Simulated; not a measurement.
## CH5OSn: geometry relaxation

System: CH5OSn, multiplicity 2.
Method: wB97X-V/def2-SVP, UKS, core potentials def2-SVP.

Figures and captions count atoms from 1; the log counts them from 0 in places.

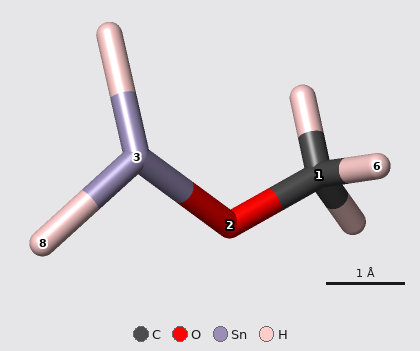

The structure as given in the input (stick view, seen at a tilt; atoms are numbered from 1 in the order of the input). Sticks mark near contacts. Bond lengths as drawn: C–H 1.09 to 1.10 Å, C–O 1.41 Å, H–Sn 1.69 to 1.70 Å and O–Sn 1.95 Å.

**The input**
```yaml
crystal:
  periodic: [false, false, false]
  atoms:
    - symbol: C
      position_ang: [0.518500, 1.372900, 0.070100]
    - symbol: O
      position_ang: [0.868000, 0.081800, -0.373800]
    - symbol: Sn
      position_ang: [-0.399500, -1.388400, -0.243800]
    - symbol: H
      position_ang: [1.313300, 2.060500, -0.231100]
    - symbol: H
      position_ang: [-0.420600, 1.731700, -0.373400]
    - symbol: H
      position_ang: [0.422100, 1.418200, 1.160900]
    - symbol: H
      position_ang: [-1.916000, -0.924300, -0.859900]
    - symbol: H
      position_ang: [0.399900, -2.769100, -0.806400]
basis:
  gaussian:
    orbitals: def2-SVP
relax: {}
hamiltonian:
  xc: {name: wB97X-V}
magnetization:
  spin_polarized: true
  initial_magnetization: 1
```

Launched with:
```bash
dft run input.yaml --threads 1 --pin off --max-ram 3480MiB --events-out events.jsonl --progress --plain --runs-dir runs
```

**What the program printed**
```
The last accepted step is kept in runs//last_step.txt (removed where the run ends without a failure and the disk answers)
Functional definition: wB97X-V
  name "wB97X-V"
  parameter omega = 0.3/bohr
  parameter cx = 0.167
  parameter cx1 = 0.603
  parameter cx2 = 1.194
  parameter css0 = 0.556
  parameter css1 = -0.257
  parameter cos0 = 1.219
  parameter cos1 = -1.850
  parameter b = 6.0
  parameter c = 0.01
  exchange = spin_sum(e_x_unif_sr(omega)*poly(b97_u_x, 1 - cx, cx1, cx2)) + cx*exact_x_sr(omega) + exact_x_lr(omega)
  correlation = spin_sum(e_c_pw_same_spin*poly(b97_u_same, css0, css1))
      + integral(e_c_pw_opposite_spin*poly(b97_u_opposite, cos0, cos1)) + vv10(b, c)
953 factors; integrals over basis functions are off by at most 3.3e-4 eV
281 factors; integrals over basis functions are off by at most 5.9e-7 eV
mean field evaluation 1: about -8987.7734 eV, gradient 2.8e1 eV
mean field evaluation 2: about -8985.6362 eV, gradient 3.9e1 eV
mean field evaluation 4: about -8991.2055 eV, gradient 1.1e0 eV
mean field evaluation 8: about -8991.2428 eV, gradient 4.7e-2 eV
mean field evaluation 16: about -8991.2429 eV, gradient 9.3e-5 eV
mean field -8991.24294077 eV, -330.4220835900 hartree, gradient 4.3e-5 eV, S^2 0.752214; 0 other end points of the search recorded, 0 dependent functions left out
the calculation of the forces begins
reference -8991.24293972 eV, -330.4220835512 hartree; 21, 20 occupied and 58, 59 virtual orbitals, 953 factors
relax step   1: F+E_penalty+E_count = -8991.24294077 eV  Δ(F+E_penalty+E_count) = +0.000e0 eV  max|allowed force component| = 1.247e0 eV/Å  Δτ_max = 0.0000 Å  (30 SCF iters, accepted)
these checks for a lower state are left out or cut short: starts, cluster_reference, orbital_swaps, neighbouring_geometries, increment
953 factors; integrals over basis functions are off by at most 3.5e-4 eV
281 factors; integrals over basis functions are off by at most 5.5e-7 eV
mean field -8991.37602636 eV, -330.4269743951 hartree, gradient 2.2e-5 eV, S^2 0.754326; 0 other end points of the search recorded, 0 dependent functions left out
the calculation of the forces begins
reference -8991.37602501 eV, -330.4269743457 hartree; 21, 20 occupied and 58, 59 virtual orbitals, 953 factors
relax step   2: F+E_penalty+E_count = -8991.37602636 eV  Δ(F+E_penalty+E_count) = -1.331e-1 eV  max|allowed force component| = 5.700e-1 eV/Å  Δτ_max = 0.1987 Å  (36 SCF iters, accepted)
these checks for a lower state are left out or cut short: starts, cluster_reference, orbital_swaps, neighbouring_geometries, increment
953 factors; integrals over basis functions are off by at most 3.6e-4 eV
281 factors; integrals over basis functions are off by at most 5.4e-7 eV
mean field evaluation 32: about -8991.3968 eV, gradient 2.6e-5 eV
mean field -8991.39677640 eV, -330.4277369452 hartree, gradient 2.6e-5 eV, S^2 0.753691; 0 other end points of the search recorded, 0 dependent functions left out
the calculation of the forces begins
reference -8991.39677511 eV, -330.4277368975 hartree; 21, 20 occupied and 58, 59 virtual orbitals, 953 factors
relax step   3: F+E_penalty+E_count = -8991.39677640 eV  Δ(F+E_penalty+E_count) = -2.075e-2 eV  max|allowed force component| = 2.169e-1 eV/Å  Δτ_max = 0.0493 Å  (35 SCF iters, accepted)
these checks for a lower state are left out or cut short: starts, cluster_reference, orbital_swaps, neighbouring_geometries, increment
953 factors; integrals over basis functions are off by at most 3.6e-4 eV
281 factors; integrals over basis functions are off by at most 5.3e-7 eV
mean field -8991.39930087 eV, -330.4278297178 hartree, gradient 1.4e-5 eV, S^2 0.753727; 0 other end points of the search recorded, 0 dependent functions left out
the calculation of the forces begins
reference -8991.39929957 eV, -330.4278296700 hartree; 21, 20 occupied and 58, 59 virtual orbitals, 953 factors
relax step   4: F+E_penalty+E_count = -8991.39930087 eV  Δ(F+E_penalty+E_count) = -2.524e-3 eV  max|allowed force component| = 1.004e-1 eV/Å  Δτ_max = 0.0230 Å  (35 SCF iters, accepted)
these checks for a lower state are left out or cut short: starts, cluster_reference, orbital_swaps, neighbouring_geometries, increment
953 factors; integrals over basis functions are off by at most 3.5e-4 eV
281 factors; integrals over basis functions are off by at most 5.5e-7 eV
mean field -8991.40099849 eV, -330.4278921042 hartree, gradient 1.8e-5 eV, S^2 0.753814; 0 other end points of the search recorded, 0 dependent functions left out
the calculation of the forces begins
reference -8991.40099718 eV, -330.4278920559 hartree; 21, 20 occupied and 58, 59 virtual orbitals, 953 factors
relax step   5: F+E_penalty+E_count = -8991.40099849 eV  Δ(F+E_penalty+E_count) = -1.698e-3 eV  max|allowed force component| = 1.038e-1 eV/Å  Δτ_max = 0.1081 Å  (34 SCF iters, accepted)
these checks for a lower state are left out or cut short: starts, cluster_reference, orbital_swaps, neighbouring_geometries, increment
953 factors; integrals over basis functions are off by at most 3.6e-4 eV
281 factors; integrals over basis functions are off by at most 5.5e-7 eV
mean field -8991.40295982 eV, -330.4279641816 hartree, gradient 1.5e-5 eV, S^2 0.753876; 0 other end points of the search recorded, 0 dependent functions left out
the calculation of the forces begins
reference -8991.40295850 eV, -330.4279641332 hartree; 21, 20 occupied and 58, 59 virtual orbitals, 953 factors
relax step   6: F+E_penalty+E_count = -8991.40295982 eV  Δ(F+E_penalty+E_count) = -1.961e-3 eV  max|allowed force component| = 3.978e-2 eV/Å  Δτ_max = 0.0302 Å  (34 SCF iters, accepted)
these checks for a lower state are left out or cut short: starts, cluster_reference, orbital_swaps, neighbouring_geometries, increment
953 factors; integrals over basis functions are off by at most 3.6e-4 eV
281 factors; integrals over basis functions are off by at most 5.5e-7 eV
mean field -8991.40303283 eV, -330.4279668648 hartree, gradient 1.5e-5 eV, S^2 0.753865; 0 other end points of the search recorded, 0 dependent functions left out
the calculation of the forces begins
reference -8991.40303152 eV, -330.4279668165 hartree; 21, 20 occupied and 58, 59 virtual orbitals, 953 factors
relax step   7: F+E_penalty+E_count = -8991.40303283 eV  Δ(F+E_penalty+E_count) = -7.301e-5 eV  max|allowed force component| = 1.553e-2 eV/Å  Δτ_max = 0.0101 Å  (30 SCF iters, accepted)
these checks for a lower state are left out or cut short: starts, cluster_reference, orbital_swaps, neighbouring_geometries, increment
953 factors; integrals over basis functions are off by at most 3.6e-4 eV
281 factors; integrals over basis functions are off by at most 5.5e-7 eV
mean field evaluation 64: about -8991.4031 eV, gradient 1.7e-4 eV
mean field -8991.40307811 eV, -330.4279685287 hartree, gradient 2.2e-5 eV, S^2 0.753877; 0 other end points of the search recorded, 0 dependent functions left out
the calculation of the forces begins
reference -8991.40307680 eV, -330.4279684804 hartree; 21, 20 occupied and 58, 59 virtual orbitals, 953 factors
relax step   8: F+E_penalty+E_count = -8991.40307811 eV  Δ(F+E_penalty+E_count) = -4.528e-5 eV  max|allowed force component| = 1.083e-2 eV/Å  Δτ_max = 0.0065 Å  (29 SCF iters, accepted)
these checks for a lower state are left out or cut short: starts, cluster_reference, orbital_swaps, neighbouring_geometries, increment
953 factors; integrals over basis functions are off by at most 3.6e-4 eV
281 factors; integrals over basis functions are off by at most 5.5e-7 eV
mean field -8991.40309586 eV, -330.4279691811 hartree, gradient 2.5e-5 eV, S^2 0.753887; 0 other end points of the search recorded, 0 dependent functions left out
the calculation of the forces begins
reference -8991.40309455 eV, -330.4279691327 hartree; 21, 20 occupied and 58, 59 virtual orbitals, 953 factors
relax step   9: F+E_penalty+E_count = -8991.40309586 eV  Δ(F+E_penalty+E_count) = -1.775e-5 eV  max|allowed force component| = 1.173e-2 eV/Å  Δτ_max = 0.0062 Å  (29 SCF iters, accepted)
these checks for a lower state are left out or cut short: starts, cluster_reference, orbital_swaps, neighbouring_geometries, increment
953 factors; integrals over basis functions are off by at most 3.6e-4 eV
281 factors; integrals over basis functions are off by at most 5.5e-7 eV
mean field -8991.40311236 eV, -330.4279697874 hartree, gradient 2.6e-5 eV, S^2 0.753891; 0 other end points of the search recorded, 0 dependent functions left out
the calculation of the forces begins
reference -8991.40311105 eV, -330.4279697390 hartree; 21, 20 occupied and 58, 59 virtual orbitals, 953 factors
relax step  10: F+E_penalty+E_count = -8991.40311236 eV  Δ(F+E_penalty+E_count) = -1.650e-5 eV  max|allowed force component| = 5.479e-3 eV/Å  Δτ_max = 0.0069 Å  (29 SCF iters, accepted)
953 factors; integrals over basis functions are off by at most 3.6e-4 eV
281 factors; integrals over basis functions are off by at most 5.5e-7 eV
mean field evaluation 96: about -8991.4031 eV, gradient 1.5e-4 eV
```

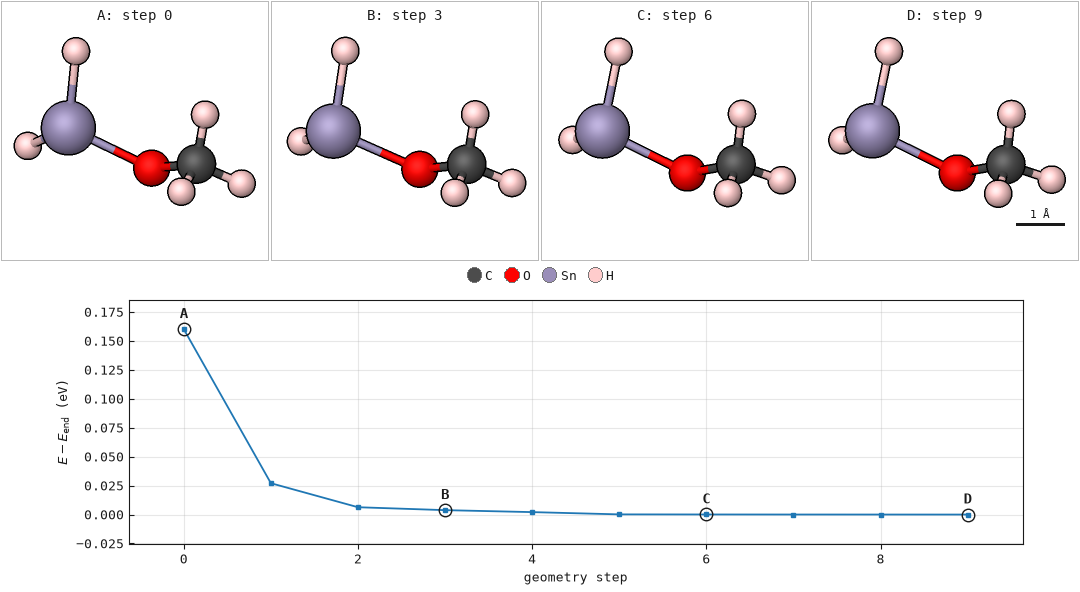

Frames of the relaxation (ball-and-stick view, seen at a tilt) above the curves, on which the letters mark them (the first geometry is step 0 here and step 1 in the log).

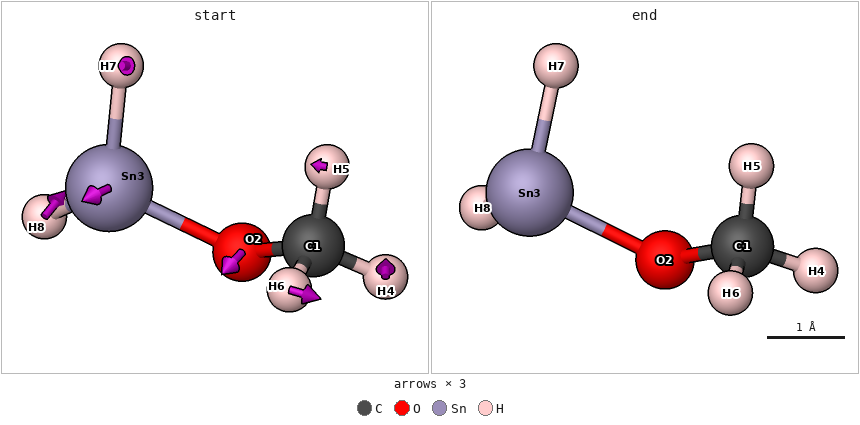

Before (left) and after (right) the relaxation, at one scale (ball-and-stick view, seen at a tilt). The pink arrows give the displacements, magnified 3 times. The energy falls by 0.160 eV in 9 geometry steps. Largest force component: 1.2 eV/Å at the start, 0.0055 eV/Å at the end. The largest moves after the best rigid fit, 0.17 Å, are those of O2, Sn3 and H8. Largest moves by element: O 0.17 Å, H 0.17 Å, Sn 0.17 Å, C 0.01 Å. Among the contacts that change: O2–Sn3 1.945 → 1.991 Å, Sn3–H7 1.701 → 1.735 Å, Sn3–H8 1.692 → 1.723 Å, C1–H4 1.093 → 1.105 Å. Among the angles that change: H7–Sn3–H8 121.6° → 111.5°, O2–Sn3–H7 110.5° → 105.3°, O2–Sn3–H8 106.7° → 101.9°. (Atoms are counted from 1 in the order of the input.)

```
mean field -8991.40311236 eV, -330.4279697874 hartree, gradient 2.6e-5 eV, S^2 0.753891; 1 other end points of the search recorded, 0 dependent functions left out
the calculation of the forces begins
reference -8991.40311105 eV, -330.4279697390 hartree; 21, 20 occupied and 58, 59 virtual orbitals, 953 factors
Total energy: -8991.40311105 eV, -330.4279697390 hartree
Atom 0 at     0.519814     1.364320     0.081645 Å, force    -0.000265     0.005479     0.001085 eV/Å
Atom 1 at     0.864694     0.036204    -0.205248 Å, force    -0.002746    -0.002741     0.001863 eV/Å
Atom 2 at    -0.440789    -1.462961    -0.095969 Å, force     0.002513     0.000759    -0.002211 eV/Å
Atom 3 at     1.290956     2.032196    -0.342914 Å, force    -0.003064    -0.001215    -0.000203 eV/Å
Atom 4 at    -0.456022     1.666705    -0.353623 Å, force     0.004151     0.000613     0.001889 eV/Å
Atom 5 at     0.476765     1.563164     1.171554 Å, force    -0.000292    -0.001422    -0.003271 eV/Å
Atom 6 at    -1.845625    -0.908206    -0.950477 Å, force    -0.000054     0.000116     0.000432 eV/Å
Atom 7 at     0.375908    -2.708122    -0.962369 Å, force    -0.000243    -0.001589     0.000415 eV/Å
Dipole moment:    -0.286219    -0.040150     0.137903 e Å
```

**Trajectory as extended XYZ (Å, eV, eV/Å), 10 frames, from step=1 to step=10**
```
8
Properties=species:S:1:pos:R:3:forces:R:3 step=1 energy=-8991.24294
C     0.5185    1.3729    0.0701    0.1997  -0.4578  -0.2826
O     0.8680    0.0818   -0.3738    0.5205   0.7477  -0.2315
Sn   -0.3995   -1.3884   -0.2438   -0.5656  -0.7481   1.2473
H     1.3133    2.0605   -0.2311    0.2341   0.2822  -0.0560
H    -0.4206    1.7317   -0.3734   -0.3052   0.1452  -0.1148
H     0.4221    1.4182    1.1609   -0.0363   0.0659   0.3894
H    -1.9160   -0.9243   -0.8599   -0.1535   0.0787  -0.4786
H     0.3999   -2.7691   -0.8064    0.1064  -0.1138  -0.4732
8
Properties=species:S:1:pos:R:3:forces:R:3 step=2 energy=-8991.37603
C     0.5222    1.3765    0.0635    0.0576  -0.3045  -0.0966
O     0.8463    0.0729   -0.3611   -0.0349   0.1334   0.1702
Sn   -0.4242   -1.4299   -0.0510   -0.0698  -0.1839  -0.5700
H     1.3212    2.0626   -0.2563    0.0807   0.0773  -0.0240
H    -0.4284    1.7411   -0.3696   -0.0924   0.0578  -0.0417
H     0.4395    1.4415    1.1631    0.0152   0.1100   0.1129
H    -1.8676   -0.9502   -0.9416    0.1884  -0.0988   0.2387
H     0.3767   -2.7312   -0.9044   -0.1449   0.2086   0.2106
8
Properties=species:S:1:pos:R:3:forces:R:3 step=3 energy=-8991.39678
C     0.5259    1.3822    0.0699    0.0279  -0.2169  -0.0656
O     0.8517    0.0730   -0.3326   -0.0726   0.0795   0.0801
Sn   -0.4266   -1.4404   -0.0991    0.0194   0.0251   0.0294
H     1.3273    2.0639   -0.2607    0.0320   0.0280  -0.0209
H    -0.4248    1.7431   -0.3721   -0.0292   0.0282  -0.0071
H     0.4438    1.4753    1.1704    0.0033   0.0359   0.0277
H    -1.8771   -0.9779   -0.9270   -0.0121   0.0177  -0.0092
H     0.3655   -2.7361   -0.9062    0.0313   0.0024  -0.0345
8
Properties=species:S:1:pos:R:3:forces:R:3 step=4 energy=-8991.39930
C     0.5253    1.3786    0.0714    0.0330  -0.1004  -0.0363
O     0.8497    0.0655   -0.3110   -0.0442   0.0760   0.0641
Sn   -0.4310   -1.4453   -0.0966    0.0060  -0.0202   0.0156
H     1.3275    2.0554   -0.2719   -0.0003   0.0066  -0.0111
H    -0.4265    1.7362   -0.3735   -0.0042   0.0068   0.0019
H     0.4469    1.4931    1.1716    0.0021   0.0080  -0.0096
H    -1.8780   -0.9745   -0.9273   -0.0081   0.0195  -0.0059
H     0.3718   -2.7257   -0.9201    0.0156   0.0036  -0.0188
8
Properties=species:S:1:pos:R:3:forces:R:3 step=5 energy=-8991.40100
C     0.5211    1.3713    0.0742   -0.0505   0.0179   0.0786
O     0.8535    0.0423   -0.2055    0.0720  -0.1035  -0.1038
Sn   -0.4270   -1.4752   -0.0922   -0.0555   0.0286   0.0550
H     1.3197    2.0279   -0.3110    0.0342   0.0309  -0.0249
H    -0.4316    1.6987   -0.3900   -0.0293  -0.0234  -0.0521
H     0.4371    1.5577    1.1614    0.0072   0.0544   0.0840
H    -1.8594   -0.9342   -0.9047   -0.0181   0.0119  -0.0139
H     0.3723   -2.7052   -0.9895    0.0400  -0.0168  -0.0228
8
Properties=species:S:1:pos:R:3:forces:R:3 step=6 energy=-8991.40296
C     0.5200    1.3650    0.0783    0.0090  -0.0208  -0.0137
O     0.8661    0.0367   -0.2105    0.0029   0.0398   0.0108
Sn   -0.4333   -1.4658   -0.0903   -0.0099  -0.0082  -0.0078
H     1.3027    2.0324   -0.3249    0.0056  -0.0022   0.0022
H    -0.4436    1.6741   -0.3774   -0.0145  -0.0019  -0.0046
H     0.4519    1.5579    1.1677    0.0065  -0.0031   0.0081
H    -1.8512   -0.9134   -0.9242   -0.0043   0.0031   0.0020
H     0.3731   -2.7036   -0.9761    0.0046  -0.0068   0.0031
8
Properties=species:S:1:pos:R:3:forces:R:3 step=7 energy=-8991.40303
C     0.5202    1.3652    0.0796   -0.0155   0.0039   0.0039
O     0.8668    0.0373   -0.2063   -0.0009  -0.0065  -0.0090
Sn   -0.4354   -1.4646   -0.0951   -0.0040  -0.0050   0.0067
H     1.2984    2.0330   -0.3316    0.0027  -0.0001  -0.0008
H    -0.4486    1.6706   -0.3694    0.0085  -0.0031   0.0055
H     0.4610    1.5607    1.1694    0.0017   0.0016  -0.0045
H    -1.8511   -0.9108   -0.9327    0.0085   0.0010  -0.0024
H     0.3743   -2.7081   -0.9714   -0.0009   0.0083   0.0005
8
Properties=species:S:1:pos:R:3:forces:R:3 step=8 energy=-8991.40308
C     0.5197    1.3645    0.0800   -0.0089   0.0070   0.0032
O     0.8657    0.0369   -0.2076   -0.0021  -0.0108   0.0000
Sn   -0.4371   -1.4646   -0.0946    0.0046   0.0087   0.0040
H     1.2960    2.0326   -0.3346   -0.0022  -0.0009  -0.0002
H    -0.4513    1.6694   -0.3649    0.0095  -0.0014   0.0068
H     0.4655    1.5604    1.1701   -0.0001  -0.0008  -0.0089
H    -1.8478   -0.9082   -0.9377   -0.0019  -0.0011  -0.0030
H     0.3749   -2.7077   -0.9681    0.0010  -0.0007  -0.0019
8
Properties=species:S:1:pos:R:3:forces:R:3 step=9 energy=-8991.40310
C     0.5198    1.3645    0.0807   -0.0071   0.0095   0.0039
O     0.8656    0.0367   -0.2059   -0.0036  -0.0117  -0.0001
Sn   -0.4387   -1.4637   -0.0947    0.0049   0.0047  -0.0019
H     1.2938    2.0324   -0.3385   -0.0031  -0.0008  -0.0004
H    -0.4535    1.6678   -0.3600    0.0095  -0.0002   0.0057
H     0.4706    1.5620    1.1708   -0.0006  -0.0007  -0.0077
H    -1.8466   -0.9088   -0.9437   -0.0019   0.0013  -0.0001
H     0.3747   -2.7074   -0.9661    0.0019  -0.0021   0.0007
8
Properties=species:S:1:pos:R:3:forces:R:3 step=10 energy=-8991.40311
C     0.5198    1.3643    0.0816   -0.0003   0.0055   0.0011
O     0.8647    0.0362   -0.2052   -0.0027  -0.0027   0.0019
Sn   -0.4408   -1.4630   -0.0960    0.0025   0.0008  -0.0022
H     1.2910    2.0322   -0.3429   -0.0031  -0.0012  -0.0002
H    -0.4560    1.6667   -0.3536    0.0042   0.0006   0.0019
H     0.4768    1.5632    1.1716   -0.0003  -0.0014  -0.0033
H    -1.8456   -0.9082   -0.9505   -0.0001   0.0001   0.0004
H     0.3759   -2.7081   -0.9624   -0.0002  -0.0016   0.0004
```

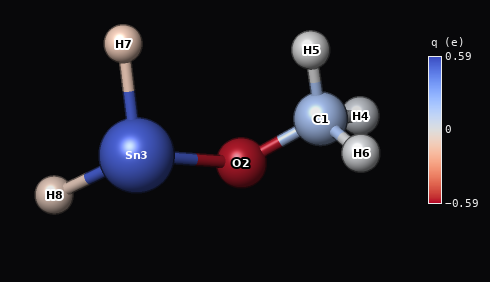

Mulliken charges, as the colour of each atom (ball-and-stick view, seen at a tilt; atoms are numbered from 1 in the order of the input). By element: C +0.18, O −0.56, Sn +0.54 and H −0.11 to +0.02 e.

**Results in brief**

| quantity | value |
| --- | --- |
| outcome | converged |
| total energy | −330.427970 hartree |
| basis functions | 79 |
| largest force | 0.006 eV/Å |
| ⟨S²⟩ | 0.754 |
| SCF solution under orbital rotations | stable |
| dipole moment | 1.54 D |
| hardware | 1 thread of Intel Xeon (Granite Rapids), 32 GiB of memory available, shared host |
| wall time | 90 s |
| peak memory | 0.35 GiB |
